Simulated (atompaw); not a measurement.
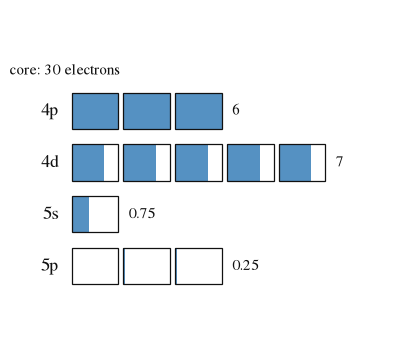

The valence shells of the reference configuration: a box for each of the 2l + 1 orbitals, shaded by the share of the shell that is filled, with the electron count at the right.

Pseudopotential generation, with input and output: Ru

Ruthenium (Ru, Z = 44), core [Ar] 3d10 4s2, reference valence 4p6 4d7 5s0.75 5p0.25, valence charge 14. Computed at this level: PAW (atompaw) potential, PBE, scalar-relativistic, made with atompaw 4.2.0.5.

## Key numbers

- outcome: generated, with a ghost state
- cutoffs needed: 45 Ry and 80 Ry (the cutoffs, on a coarse ladder, from which the occupation-weighted sum of valence levels, in a spherical-Bessel basis at the reference potential, stays within 10 and 1 mRy of its value at 400 Ry); ghost states and empty shells don't enter this sum
- ghost test: ghost state below the valence levels: s at -200.9 eV (spherical-Bessel basis up to 400 Ry, 20 bohr box)
- lowest eigenvalue of the overlap operator S in a Bessel basis (separate test): 0.28 (s channel)
- overlap eigenvalues printed by atompaw (projector basis): 0.0362, 0.398, 1.32, 2.84, 302, 4.96e+03
- share of each valence orbital outside the PAW sphere: 5s 69 %, 4p 0 %, 5p 92 %, 4d 13 %
- range over which the phases arctan(r u′/u) at the test radius agree within 0.05 rad (a looser test near the poles than one of phase shifts): s: up to about 4.4 Ry; p: up to about 1.0 Ry; d: over the whole range computed
- valence energy, all-electron and PAW: −381.5446 and −381.5538 Ry
- hardware: 1 CPU thread, shared host
- wall time: 3 s

## Remarks

The potential has a bound ghost state, so it can't be used as it stands. The PAW valence energy misses the all-electron one by 9 mRy, where the two should agree.

## The input
```
Ru 44
GGA-PBE scalarrelativistic loggrid 1500 logderivrange -5 5 251
5 5 4 0 0 0
5 0 0.75
5 1 0.25
4 2 7
0 0 0
c
c
c
c
v
c
c
v
v
c
v
2
2.60 2.20 2.40 2.45
y
1.25
n
n
y
2.2
n
custom rrkj gramschmidtortho sinc
3 0.5 vpsmatchnc
2.60
2.60
1.35
2.60
2.60
2.60
```

The lines that ask for output files, and the closing END, are left off the end of the input.

Run as:
```bash
atompaw < Ru.input > Ru.log
```

## Output
```
 Completed calculations for Ru (AE)

 Exchange-correlation type: GGA, Perdew-Burke-Ernzerhof

 Radial integration grid is logarithmic
 r0 =   1.9588811E-04 h =   8.6190767E-03   n =      1500 rmax =   8.0000000E+01

 Scalar relativistic calculation

 AEatom converged in  32 iterations
   nz     =  44.00
   delta  =       6.741963687691E-15

 All Electron Orbital energies:
  n  l      occupancy      energy
  1  0      2.0000000E+00 -1.6124164E+03
  2  0      2.0000000E+00 -2.3185758E+02
  3  0      2.0000000E+00 -4.0855748E+01
  4  0      2.0000000E+00 -5.6454709E+00
  5  0      7.5000000E-01 -3.3395596E-01
  2  1      6.0000000E+00 -2.0765371E+02
  3  1      6.0000000E+00 -3.2901599E+01
  4  1      6.0000000E+00 -3.4441453E+00
  5  1      2.5000000E-01 -8.4999568E-02
  3  2      1.0000000E+01 -2.0104842E+01
  4  2      7.0000000E+00 -4.1381703E-01

 Total energy
   Total                    :    -9061.44370297587739

 ---
 Completed calculations for Ru (SC)

 Exchange-correlation type: GGA, Perdew-Burke-Ernzerhof

 Radial integration grid is logarithmic
 r0 =   1.9588811E-04 h =   8.6190767E-03   n =      1500 rmax =   8.0000000E+01

 Scalar relativistic calculation

 SCatom converged in   4 iterations
   nz     =  44.00
   delta  =       2.764583662323E-15

 Valence Electron Orbital energies:
  n  l      occupancy      energy
   5  0      7.5000000E-01 -3.3395595E-01
   4  1      6.0000000E+00 -3.4441453E+00
   5  1      2.5000000E-01 -8.4999570E-02
   4  2      7.0000000E+00 -4.1381703E-01

 Total energy
   Total                    :    -9061.44370297271234
   Valence                  :     -381.54463203343289

 PAW parameters:
       lmax =            2
         rc =    2.6121682719212158
        irc =         1103
   rc_shape =    2.2175540972745260
    rc_vloc =    2.4171831935594486
    rc_core =    2.4592155847298369
   Vloc: VPS match (norm-conservation) with l= 3;e=   5.0000E-01
   Projector type: RRKJ pseudization + Gram-Schmidt ortho.
   Sinc^2 compensation charge shape zeroed at   2.2176E+00

 Number of basis functions     6
 No.   n  nodes  l      Energy         Cp coeff         Occ
  1    5    4    0   -0.3339560E+00  0.1000000E+01  0.7500000E+00
  2  999    5    0    0.1250000E+01  0.1455431E-01  0.0000000E+00
  3    4    2    1   -0.3444145E+01  0.1000000E+01  0.6000000E+01
  4    5    3    1   -0.8499957E-01  0.7656457E+00  0.2500000E+00
  5    4    1    2   -0.4138170E+00  0.1000000E+01  0.7000000E+01
  6  999    2    2    0.2200000E+01 -0.2458187E+01  0.0000000E+00

 Eigenvalues of overlap operator (in the basis of projectors):
    1        3.61717132E-02
    2        3.97704882E-01
    3        1.31734964E+00
    4        2.84177314E+00
    5        3.02476745E+02
    6        4.96436154E+03

 Orbital leakage outside PAW augmentation regions
   orb  is_core?  %out_of_sphere
   1 0    T           0.00
   2 0    T           0.00
   3 0    T           0.00
   4 0    T           0.08
   5 0    F          69.41
   2 1    T           0.00
   3 1    T           0.00
   4 1    F           0.43
   5 1    F          91.90
   3 2    T           0.00
   4 2    F          12.57

 Summary of PAW energies
   Total valence energy     :   -381.55384268534431
   Smooth energy            :     -9.05293061844592
   One center               :   -372.50091206689837
   Smooth kinetic           :     46.32887472178540
   Vloc energy              :    -47.05593159695627
   Smooth exch-corr         :    -12.95717473401890
   One-center xc            :   -253.75954098278601
```

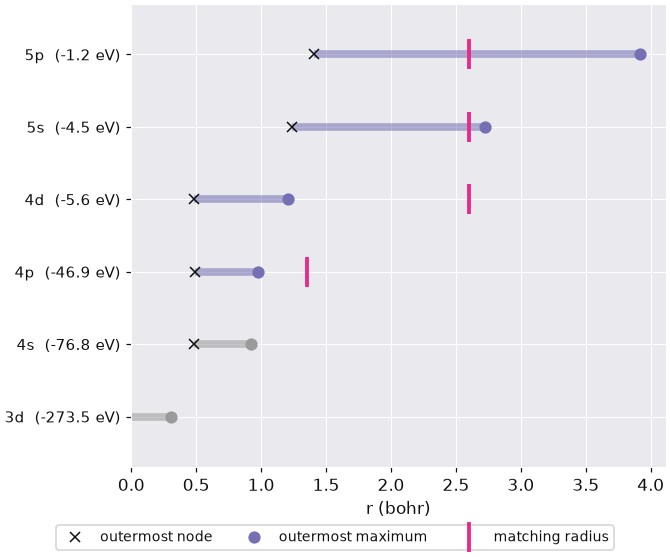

Outer shells of the all-electron reference atom: each bar runs from the outermost node (or the nucleus) to the outermost maximum of u(r); the tick is the radius chosen for the pseudo-wave. Shells without a tick have no pseudo-wave of their own. Levels, nodes and maxima are from ld1.x, scalar-relativistic.

- Radii against the shells: 4p: 1.35 bohr, outside the maximum; 4d: 2.60 bohr, outside the maximum; 5s: 2.60 bohr, between node and maximum; 5p: 2.60 bohr, between node and maximum.

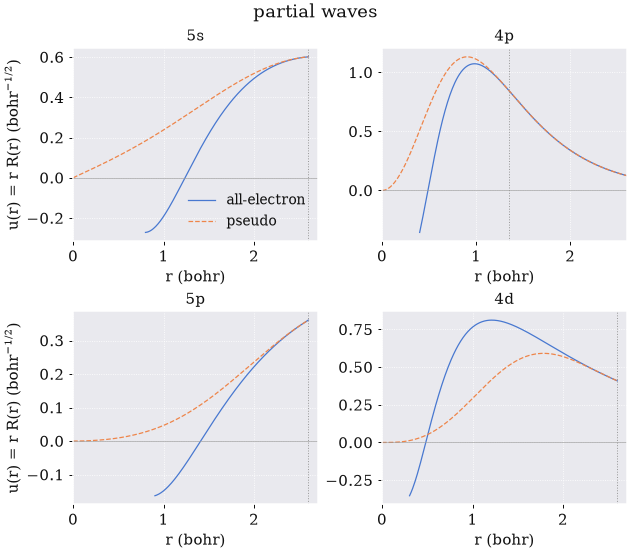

Partial waves u(r) = r R(r), all-electron (solid) and pseudo (dashed). Dotted lines mark the matching radii. The innermost oscillations of some all-electron curves aren't drawn. Pseudo-waves: 5s has no node; 4p has no node; 5p has no node; 4d has no node. 5p has no node although a lower shell of the same l is in the valence; a PAW or ultrasoft set allows that, since orthogonality runs through the overlap operator.

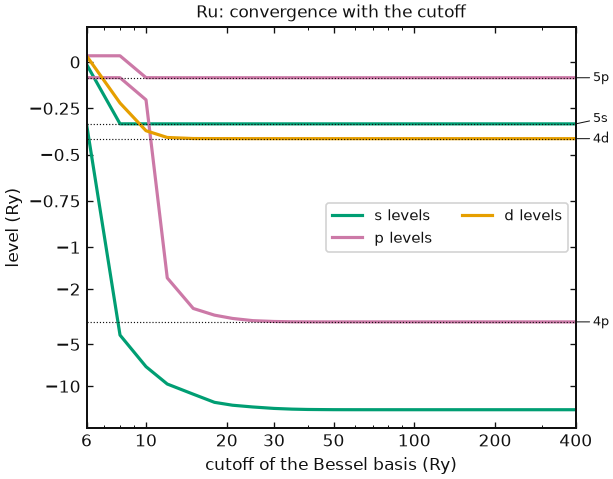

The pseudo-atom Hamiltonian at the reference potential is diagonalised in spherical Bessel functions (20 bohr box) up to the cutoff. Curves: the lowest levels of each channel that holds a bound state. Dotted lines: the all-electron valence levels.

- Ghost states: ghost state below the valence levels: s at -200.9 eV. A ghost is a state of the pseudo-atom that lies below a valence level of its channel, or is bound in a channel without one, and matches no all-electron valence level; bound levels above the valence ones can be real empty states. In Ry: s -14.76.
- All-electron valence levels: 5s: -0.33 Ry; 4p: -3.4 Ry; 5p: -0.08 Ry; 4d: -0.41 Ry.
- Onset of the ghost: the lowest s curve lies clearly below the lowest valence level of its channel from about 8 Ry on and ends at -14.76 Ry.

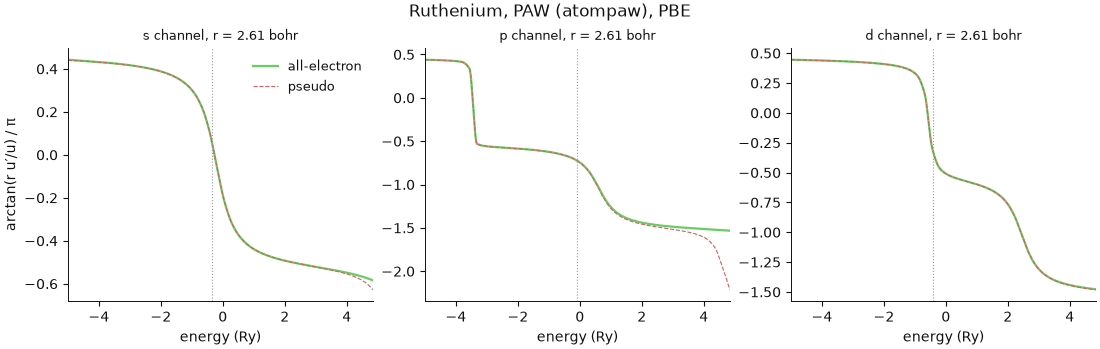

Unwrapped phase arctan(r u′/u) in units of π against energy, all-electron (solid) and pseudo (dashed); the pseudo phase is matched to the all-electron one at the reference energy. Here u = r R(r). A near-vertical step is a level narrower than the spacing of the points behind the curves. The dotted line marks the reference energy of the channel.

- Ghost states: Going away from the reference energies, the phases part by more than π/2 in: p at about 4.7 Ry (above its reference energy, pseudo phase lower). Such a step is either a state that only one of the two atoms has or an ordinary level shifted in energy. The separate test gives: ghost state below the valence levels: s at -200.9 eV. The bound ghosts lie below the range of the plot.
- Range over which the phases agree within 0.05 rad: s: up to about 4.4 Ry; p: up to about 1.0 Ry; d: over the whole range drawn.
